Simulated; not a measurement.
# YbMn2Ge2: single-point calculation (part 1 of 3)

YbMn2Ge2 (I4/mmm, 5 atoms in the cell), computed with DFT PBE, scalar-relativistic, plane waves, PAW, spin-polarised.

The structure was built on a prototype by a generator; it need not be a known phase. Figures and captions count atoms from 1; the log counts them from 0 in places.

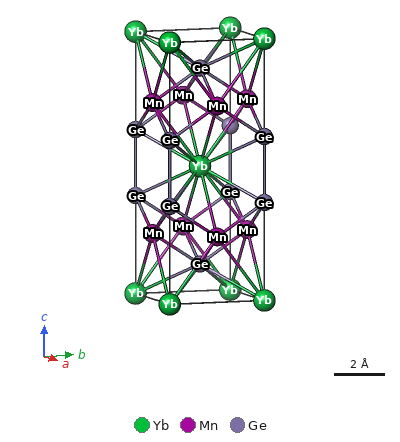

**Figure 1.** The structure as given in the input (ball-and-stick view of the cell 2 times as large as that of the calculation, set on its symmetry axes, seen slightly off an axis). An atom can appear more than once, as a periodic image.

Key numbers:

| quantity | value |
| --- | --- |
| outcome | converged |
| space group (tolerance 0.01 Å) | I4/mmm (139) |
| electrons treated | 82 |
| free energy | −30184.4424 eV |
| Fermi energy | 13.504 eV |
| gap on the k-point mesh | none (metallic) |
| net moment of the cell | 4.35 μB |
| integrated absolute moment | 5.17 μB |
| pressure | −4.77 GPa |
| largest force (length of the vector) | 0.240 eV/Å |
| hardware | 8 threads of Arm Neoverse V2, 24 GiB of memory available, shared host |
| wall time | 11 s (CPU time 76 s) |
| peak memory | 0.7 GiB |

The electronic state found may not be the lowest one.

Input file:
```yaml
crystal:
  lattice:
    - [-2.05057306, 2.05057306, 5.37006509]
    - [2.05057306, -2.05057306, 5.37006509]
    - [2.05057306, 2.05057306, -5.37006509]
  atoms:
    - { symbol: Yb, position: [0.0, 0.0, 0.0] }
    - { symbol: Mn, position: [0.75, 0.25, 0.5], spin: 3.5 }
    - { symbol: Mn, position: [0.25, 0.75, 0.5], spin: 3.5 }
    - { symbol: Ge, position: [0.374, 0.374, 0.0] }
    - { symbol: Ge, position: [0.626, 0.626, 0.0] }
basis:
  ecutwfc: 420
kpoints:
  mp_grid: { grid: [6, 6, 6] }
hamiltonian:
  xc: pbe
scf:
  occupations: { method: gaussian, width: 0.1 }
  lower_state_search: "off"
output:
  forces: true
  stress: true
  eigenvalues: true
  populations: true
  hubbard: { sites: [{ species: Yb, l: f }] }
magnetization:
  spin_polarized: true
```

Run as:
```bash
dft run input.yaml --threads 8 --pin off --max-ram 14336MiB --backend cpu --events-out ev --progress --plain --runs-dir out
```

Output:
```
basis.fft_grid_basis auto: the FFT boxes are laid along the combinations [[1, 0, 1], [0, 1, 1], [0, 0, 1]] of the cell's own vectors, 4.101, 4.101 and 6.103 Å long. The dense box has 30×30×45 points. Along the cell's own vectors, as sized, it would have 45×45×45, 2.25 times as many. Of the 16 symmetry operations that the crystal satisfies within crystal.symmetry.tolerance (time reversal apart; of a slab, those that keep its plane) the dense box along the cell's own vectors carries 16, and the one as laid loses 12 of those. basis.fft_grid_basis: typed keeps the cell's own vectors: state it where this run's energies or levels are differenced outside the engine with another run's, or held beside a run that keeps those vectors.
Yb: projections on atomic orbitals take those of the free atom [Kr 4d10] 4f14 5s2 5p6 5d0 6s2, of charge +0.00 (hamiltonian.pseudopotentials.projection_atoms); the dataset's partial waves leave at most 1.5e-4 of an orbital's norm unspanned inside its sphere
Engine: dft, aarch64-unknown-linux-gnu
Pseudopotentials: kind: paw
Pseudopotential: Yb, paw, valence charge 24, recommended cutoff 420 eV (normal), Yb.paw
Pseudopotential: Mn, paw, valence charge 15, recommended cutoff 420 eV (normal), Mn.paw
Pseudopotential: Ge, paw, valence charge 14, recommended cutoff 420 eV (normal), Ge.paw
Functional definition: PBE
  parameter kappa = 0.804
  parameter beta = 0.06672455060314922
  exchange = pbe_x(kappa = kappa, mu = beta*pi^2/3)
  correlation = pbe_c(beta = beta)
Crystal: 5 atoms, lattice volume = 90.321 Å³
Basis set: ecut = 420 eV, 1749 PW (Γ), FFT grids on a1+a3, a2+a3, a3, exchange–correlation on 60×60×90 points (8 copies of the dense FFT grid, shifted against one another)
Bands: 54, of which v1, the nominal top of the filled ones, is band 41 counted from 1 (40 counted from 0)
Symmetry: 16 space group operations
Space group: I4/mmm (ITA 139), of the structure as read, at distance tolerance 4.5e-5 Å
Magnetic group: BNS 139.531 (UNI 1191), of the structure as read, at distance tolerance 4.5e-5 Å
k-points: 30 of 216
Non-local potential: Yb, projectors of the file, l = 0: 3, l = 1: 2, l = 2: 2, l = 3: 3
Non-local potential: Mn, projectors of the file, l = 0: 3, l = 1: 2, l = 2: 3, l = 3: 1
Non-local potential: Ge, projectors of the file, l = 0: 2, l = 1: 2, l = 2: 3, l = 3: 1
PAW form: soft (Blöchl's): semilocal exchange-correlation on the pseudo side does not see the compensation charge
PAW one-centre angular grid: Yb, 590 points (default); XC on 64 Gauss nodes
PAW one-centre angular grid: Mn, 590 points (default); XC on 64 Gauss nodes
PAW one-centre angular grid: Ge, 590 points (default); XC on 64 Gauss nodes
Initial density: superposition of atomic densities (chi_scale 0.1, normalization cell)
Starting moments: Σ|m| = 7 μB on 2 of 5 sites
Initial wavefunctions: pseudopotential atomic-orbital guess
Functional: x = pbe(κ = 0.804, μ = 0.2195149727645171), c = pbe(β = 0.06672455060314922)
```
